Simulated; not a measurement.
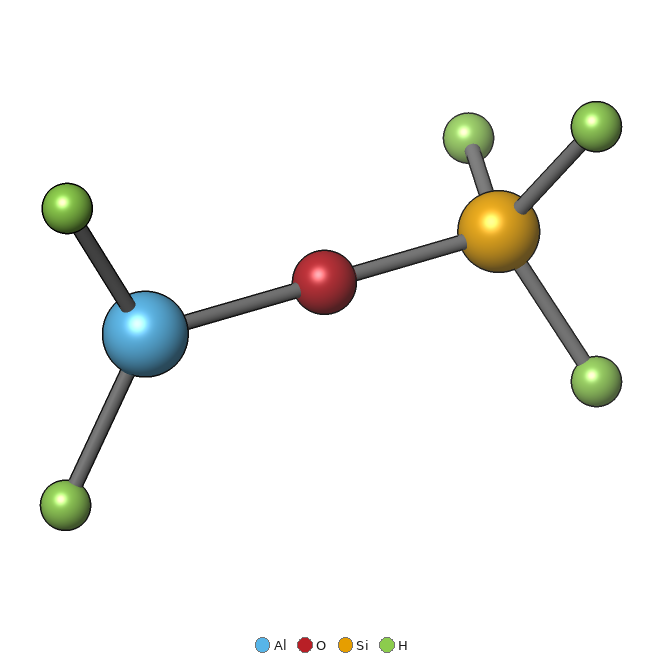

The picture shows the input geometry.

Input file:

```yaml
crystal:
  periodic: [false, false, false]
  atoms:
    - {symbol: Al, position_ang: [-0.997576, 1.071157, -1.153569]}
    - {symbol: O, position_ang: [-0.093269, 0.088195, -0.132139]}
    - {symbol: Si, position_ang: [0.785008, -0.836129, 0.872302]}
    - {symbol: H, position_ang: [-2.435748, 0.574765, -1.576372]}
    - {symbol: H, position_ang: [-0.355648, 2.432175, -1.632471]}
    - {symbol: H, position_ang: [1.629564, -1.775204, 0.087177]}
    - {symbol: H, position_ang: [-0.108431, -1.624249, 1.762763]}
    - {symbol: H, position_ang: [1.668201, 0.012288, 1.716509]}
basis:
  gaussian: {orbitals: "6-31G*"}
hamiltonian: {xc: {name: BLYP}, dispersion: d3bj}
md: {timestep: 2 fs, n_steps: 30, ensemble: nvt_langevin, temperature: 1500, initial_velocities: maxwell_boltzmann, friction: 0.01, seed: 718}
```

Command:

```sh
dft run in.yaml --threads 4 --pin off --events-out ev --progress --plain --max-ram 10444MiB
```

What the program printed (its end):

```
mean field -16602.67553210 eV, -610.1370721070 hartree, gradient 1.5e-5 eV, S^2 0.000000; 1 other end points of the search recorded, 0 dependent functions left out
the calculation of the forces begins
reference -16602.67589716 eV, -610.1370855228 hartree; 20, 20 occupied and 43, 43 virtual orbitals, 773 factors
md step    30: t =    60.00 fs  T =  1432.4 K  F+E_penalty+E_count = -16602.97233934 eV  E_kin = 1.481244 eV  (25 SCF iters, 5 dispersion substeps)
Total energy: -16602.97270440 eV, -610.1479929877 hartree
Atom 0 at    -1.143725     1.070433    -0.688187 Å, force     0.090367    -0.500998     0.151467 eV/Å
Atom 1 at    -0.006812     0.409960     0.426212 Å, force     0.697822    -0.214195     0.128638 eV/Å
Atom 2 at     0.547816    -1.169222     0.416918 Å, force    -1.005144     0.346684    -0.666599 eV/Å
Atom 3 at    -2.613266     0.823589    -0.200857 Å, force    -0.435728     0.316866    -0.095051 eV/Å
Atom 4 at    -0.532755     1.456627    -2.076173 Å, force    -0.078379     0.380553    -0.356184 eV/Å
Atom 5 at     1.604708    -1.536635    -0.535847 Å, force     0.526600     0.211245    -0.460026 eV/Å
Atom 6 at    -0.633934    -1.962948    -0.126287 Å, force     0.233479    -0.221518     0.511001 eV/Å
Atom 7 at     1.103580    -1.510846     1.715893 Å, force    -0.029017    -0.318637     0.786754 eV/Å
Dipole moment:    -0.095515     0.128467    -0.083103 e Å
```

The run converged.

The run behind this (8 atoms in its input) took 9 s on 4 threads of Intel Xeon 6975P-C. The host was shared with other jobs. The program was a development build.
